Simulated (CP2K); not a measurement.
# AlH2SClO (SMILES [OH][Al]([SH])[Cl]): MNDO

What is the energy difference between two shapes of AlH2SClO at MNDO? 

Program for the calculation: CP2K 2026.2.

3 further runs of the same task are left out: 3 set aside as unsound or not needed.

## (1) Starting point

AlH2SClO has 6 atoms, charge 0, and is taken as a singlet. As SMILES, `[OH][Al]([SH])[Cl]`. The shape is that of a PBE0-D4/def2-TZVP optimisation. This is one conformer, not always the lowest.

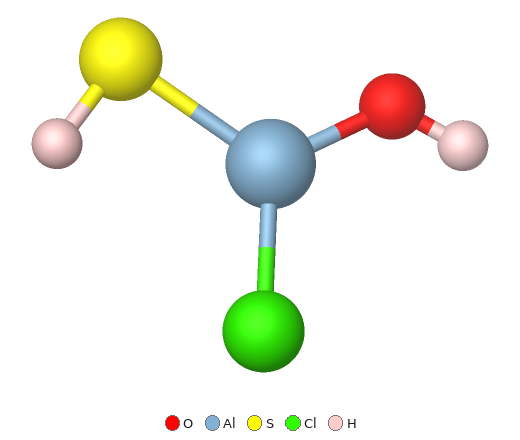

The structure, seen from a chosen angle (oxygen red, aluminium light blue, sulfur yellow, chlorine green, hydrogen pink).

## (2) Energy and gradient at MNDO

job.inp

```
&GLOBAL
  PROJECT_NAME job
  RUN_TYPE ENERGY_FORCE
  PRINT_LEVEL MEDIUM
&END GLOBAL
&FORCE_EVAL
  METHOD QS
  &DFT
    ! Quickstep
    &QS
      METHOD MNDO
      EPS_DEFAULT 1.0E-10
      &SE
        &COULOMB
          CUTOFF [angstrom] 50
          RC_RANGE [angstrom] 0
        &END COULOMB
        &EXCHANGE
          CUTOFF [angstrom] 50
          RC_RANGE [angstrom] 0
        &END EXCHANGE
      &END SE
    &END QS
    &POISSON
      PERIODIC NONE
      POISSON_SOLVER ANALYTIC
    &END POISSON
    &SCF
      SCF_GUESS ATOMIC
      EPS_SCF 1.0E-06
      MAX_SCF 50
      &OT
        MINIMIZER DIIS
        PRECONDITIONER FULL_ALL
      &END OT
      &OUTER_SCF
        EPS_SCF 1.0E-06
        MAX_SCF 10
      &END OUTER_SCF
    &END SCF
    &PRINT
      &MOMENTS
        PERIODIC F
        REFERENCE COM
        MAX_MOMENT 1
      &END MOMENTS
      &MO_CUBES
        NLUMO 5
        NHOMO -1
        WRITE_CUBE F
      &END MO_CUBES
      &HIRSHFELD OFF
      &END HIRSHFELD
    &END PRINT
  &END DFT
  ! atoms, cell and kinds
  &SUBSYS
    ! vacuum box
    &CELL
      ABC 12.5 12.8 13.6
      PERIODIC NONE
    &END CELL
    &COORD
      O      1.083200     1.190000    -0.698000
      Al     0.010900     0.026000    -0.133000
      S      0.075600    -0.466000     1.970200
      Cl    -1.346200    -0.923700    -1.410300
      H      1.132600     1.475900    -1.608500
      H     -0.913900    -1.366300     1.833300
    &END COORD
    &TOPOLOGY
      &CENTER_COORDINATES
      &END CENTER_COORDINATES
    &END TOPOLOGY
  &END SUBSYS
  ! extra output
  &PRINT
    &FORCES ON
    &END FORCES
  &END PRINT
&END FORCE_EVAL
```

On the command line:

```bash
OMP_NUM_THREADS=1 cp2k.psmp -i job.inp -o job.out
```

Standard output:

```text
CP2K| version string:                                       CP2K version 2026.2
[...]
 GLOBAL| Method name                                                        CP2K
[...]
 GLOBAL| Run type                                                   ENERGY_FORCE
[...]
                             - Atoms:                                          6
[...]
                             - Spherical basis functions:                     18
[...]
 Number of electrons:                                                         24
[...]
     1 OT DIIS     0.15E+00    0.0     0.40489729       -33.0058879604 -3.30E+01
[...]
     3 OT DIIS     0.15E+00    0.0     0.00000051       -36.2185265668 -2.81E-10
  *** SCF run converged in     3 steps ***
  Core-core repulsion energy [eV]:                           1089.00744310906589
  Core Hamiltonian energy [eV]:                             -1657.45924041445528
  Two-electron integral energy [eV]:                         -834.20886364269677
  Electronic energy [eV]:                                   -2074.56367223580355
  Total energy [eV]:                                         -985.55622912673778
  Atomic reference energy [eV]:                               979.98013618845539
  Heat of formation [kcal/mol]:                              -128.58776810635888
[...]
 SE_DIPOLE| Moment [Debye]         -0.16378284      -0.47752546       1.22080557
 SE_DIPOLE| Derivative [a.u.]       0.00000000       0.00000000       0.00000000
 *** WARNING in qs_scf_post_se.F:140 :: Printing of MO cube files not ***
 *** implemented for Semi-Empirical method.                           ***
 ENERGY| Total FORCE_EVAL ( QS ) energy [hartree]            -36.218526566764048
 FORCES| Atomic forces [hartree/bohr]
 FORCES|   Atom     x               y               z               |f|
 FORCES|      1 -1.49188691E-02 -9.04730679E-03 -1.93515102E-02   2.60558508E-02
 FORCES|      2  1.95250378E-02  1.24564938E-02  2.28785298E-02   3.25548532E-02
 FORCES|      3 -2.48065318E-02 -1.30097295E-02 -3.97569120E-02   4.86336215E-02
 FORCES|      4  1.76813440E-03  1.50276538E-03  6.69023537E-04   2.41499390E-03
 FORCES|      5 -9.42234386E-04 -7.38306946E-03  2.47257629E-02   2.58217132E-02
 FORCES|      6  1.93744630E-02  1.54808465E-02  1.08351060E-02   2.70633691E-02
 FORCES| Sum     1.24900090E-16  4.37150316E-16  9.29811783E-16
 FORCES| Total atomic force                                       1.03501226E-15
[...]
```

Run time: 1 s. Hardware: 1 thread of Arm Neoverse N1, shared host; peak memory 0.14 GiB.

## (3) The distorted shape at the same level

mol.inp

```
&FORCE_EVAL
  METHOD QUICKSTEP
  &DFT
    CHARGE 0
    MULTIPLICITY 1
    ! Quickstep
    &QS
      METHOD MNDO
      EPS_DEFAULT 1.0E-10
      &SE
        &COULOMB
          CUTOFF [angstrom] 50
          RC_RANGE [angstrom] 0
        &END
        &EXCHANGE
          CUTOFF [angstrom] 50
          RC_RANGE [angstrom] 0
        &END
      &END
    &END
    ! no periodic images
    &POISSON
      PERIODIC NONE
      POISSON_SOLVER ANALYTIC
    &END
    &SCF
      SCF_GUESS ATOMIC
      EPS_SCF 1.0E-06
      MAX_SCF 50
      &OT ON
        MINIMIZER DIIS
        PRECONDITIONER FULL_ALL
      &END
      &OUTER_SCF
        EPS_SCF 1.0E-06
        MAX_SCF 10
      &END
    &END
    ! extra output
    &PRINT
      &MOMENTS
        PERIODIC F
        REFERENCE COM
        MAX_MOMENT 1
      &END
      &MO_CUBES
        NLUMO 5
        NHOMO -1
        WRITE_CUBE F
      &END
      &HIRSHFELD OFF
      &END
    &END
  &END
  ! structure
  &SUBSYS
    ! vacuum box
    &CELL
      ABC [angstrom] 12.4 12.9 13.5
      PERIODIC NONE
    &END
    &COORD
      O      1.065745     1.207209    -0.707754
      Al    -0.000907     0.110644    -0.122213
      S      0.075093    -0.444519     1.949250
      Cl    -1.311036    -1.032005    -1.437109
      H      1.121009     1.453658    -1.577618
      H     -0.907212    -1.443553     1.839384
    &END
    &TOPOLOGY
      &CENTER_COORDINATES
      &END
    &END
  &END
  ! extra output
  &PRINT
    &FORCES ON
    &END
  &END
&END

&GLOBAL
  PROJECT mol
  RUN_TYPE ENERGY_FORCE
  PRINT_LEVEL MEDIUM
&END
```

On the command line:

```bash
OMP_NUM_THREADS=1 cp2k.psmp mol.inp > mol.out
```

Standard output:

```text
CP2K| version string:                                       CP2K version 2026.2
[...]
 GLOBAL| Method name                                                        CP2K
[...]
 GLOBAL| Run type                                                   ENERGY_FORCE
[...]
                             - Atoms:                                          6
[...]
                             - Spherical basis functions:                     18
[...]
 Number of electrons:                                                         24
[...]
     1 OT DIIS     0.15E+00    0.0     0.40054078       -33.0096418159 -3.30E+01
[...]
     3 OT DIIS     0.15E+00    0.0     0.00000057       -36.2135840266 -3.66E-10
  *** SCF run converged in     3 steps ***
  Core-core repulsion energy [eV]:                           1086.57638010708979
  Core Hamiltonian energy [eV]:                             -1660.47165056027120
  Two-electron integral energy [eV]:                         -823.05293063095837
  Electronic energy [eV]:                                   -2071.99811587575050
  Total energy [eV]:                                         -985.42173576866082
  Atomic reference energy [eV]:                               979.98013618845539
  Heat of formation [kcal/mol]:                              -125.48627734362314
[...]
 SE_DIPOLE| Moment [Debye]         -0.27805318      -1.17681279       0.90488826
 SE_DIPOLE| Derivative [a.u.]       0.00000000       0.00000000       0.00000000
 *** WARNING in qs_scf_post_se.F:140 :: Printing of MO cube files not ***
 *** implemented for Semi-Empirical method.                           ***
 ENERGY| Total FORCE_EVAL ( QS ) energy [hartree]            -36.213584026586432
 FORCES| Atomic forces [hartree/bohr]
 FORCES|   Atom     x               y               z               |f|
 FORCES|      1 -8.39691677E-03 -1.05164531E-02  2.51785894E-02   2.85493496E-02
 FORCES|      2 -7.20603485E-03 -2.18679487E-02  1.74880927E-02   2.89131026E-02
 FORCES|      3 -4.31117838E-02 -3.20613675E-02 -3.58880793E-02   6.46104591E-02
 FORCES|      4  1.47453435E-02  1.50905015E-02  1.41241689E-02   2.53897723E-02
 FORCES|      5  5.69700780E-03  1.19324671E-02 -3.03527422E-02   3.31078334E-02
 FORCES|      6  3.82723842E-02  3.74228006E-02  9.44997059E-03   5.43557112E-02
 FORCES| Sum     2.63677968E-16 -3.33066907E-16  3.05311332E-16
 FORCES| Total atomic force                                       5.23139222E-16
[...]
```

It took 0.99 s on 1 thread of Arm Neoverse N1, shared host; peak memory 0.14 GiB.

## (4) What came out

At MNDO:

```
                                                  quantity            value
                                 first shape: total energy     -36.21853 Eh
                                first shape: dipole moment           1.32 D
    first shape: heat of formation at this unrelaxed shape  -128.6 kcal/mol
                     first shape: largest force on an atom       2.501 eV/Å
                             distorted shape: total energy     -36.21358 Eh
                            distorted shape: dipole moment           1.51 D
distorted shape: heat of formation at this unrelaxed shape  -125.5 kcal/mol
                 distorted shape: largest force on an atom       3.322 eV/Å
                    energy change with the atoms displaced         0.134 eV
```

**Reading.** With the atoms displaced the energy rises by 0.13 eV (3.1 kcal/mol). The first shape isn't relaxed at this level, so the change isn't measured from a minimum. The largest force (first shape) is 2.50 eV/Å: the shape isn't a stationary point for this species at this level.
